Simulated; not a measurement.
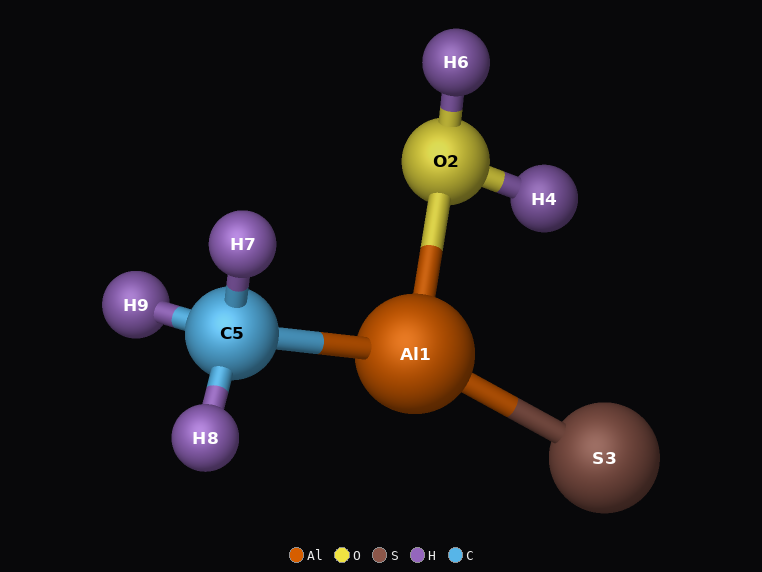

The atoms are numbered. The computed structure is the end point of a PBE0-D4/def2-TZVP optimisation.

Question: Describe the coordination of atom 1.

Answer: Al1 has 3 neighbours (O2 at 1.97, S3 at 2.04, C5 at 1.94 Å); the arrangement is trigonal planar.

Question: Describe the coordination of atom 2.

Answer: O2 has 3 neighbours (Al1 at 1.97, H4 at 0.99, H6 at 0.96 Å); the arrangement is trigonal pyramidal.

Question: What is the geometry at C5?

Answer: C5 has 4 neighbours (Al1 at 1.94, H7 at 1.09, H8 at 1.09, H9 at 1.09 Å); the arrangement is tetrahedral.

The PBE0-D4/def2-TZVP run behind this (9 atoms in its input) needed 31 s (wall time) on 4 threads of Intel Xeon Platinum 8488C. The host was shared with other jobs. The program was a development build.
